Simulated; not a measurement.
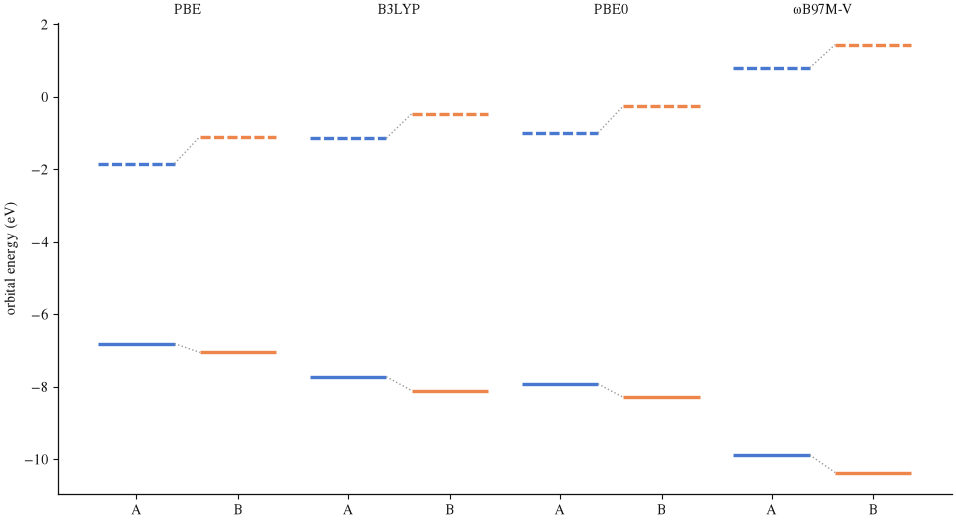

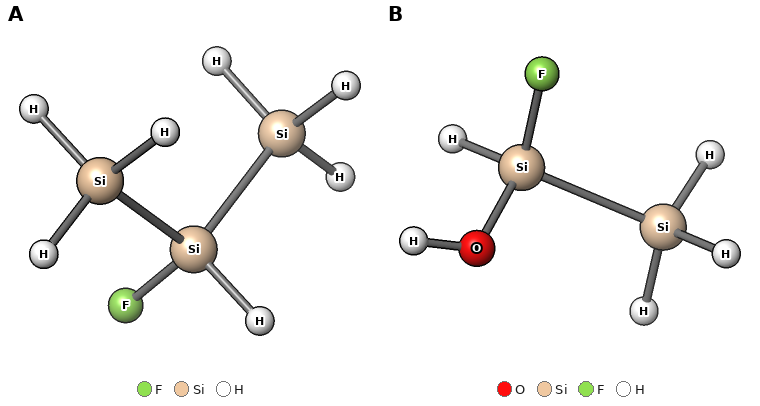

One change: A, Si₃H₇F (SMILES F[SiH]([SiH3])[SiH3]), becomes B, Si₂H₅OF (SMILES O[Si@@H](F)[SiH3]). SiH₃ on Si is replaced by OH. HOMO (solid) and LUMO (dashed) computed in def2-TZVPP at PBE0-D4/def2-TZVP geometries, both minima by their frequencies, gas phase. Empty levels above zero depend strongly on the basis.

> What does the change do to HOMO and LUMO?

PBE: the HOMO falls by 0.24 eV, the LUMO rises by 0.75 eV, and the separation goes from 4.97 to 5.96 eV. B3LYP: the HOMO falls by 0.38 eV, the LUMO rises by 0.67 eV, and the separation goes from 6.58 to 7.64 eV. PBE0: the HOMO falls by 0.38 eV, the LUMO rises by 0.75 eV, and the separation goes from 6.92 to 8.05 eV. ωB97M-V: the HOMO falls by 0.49 eV, the LUMO rises by 0.64 eV, and the separation goes from 10.68 to 11.81 eV.

> Do the functionals agree on the effect?

They agree on the direction for both levels; the HOMO shift lies between −0.49 and −0.24 eV and the LUMO shift between 0.64 and 0.75 eV, while the separations themselves differ by up to 5.8 eV between functionals.
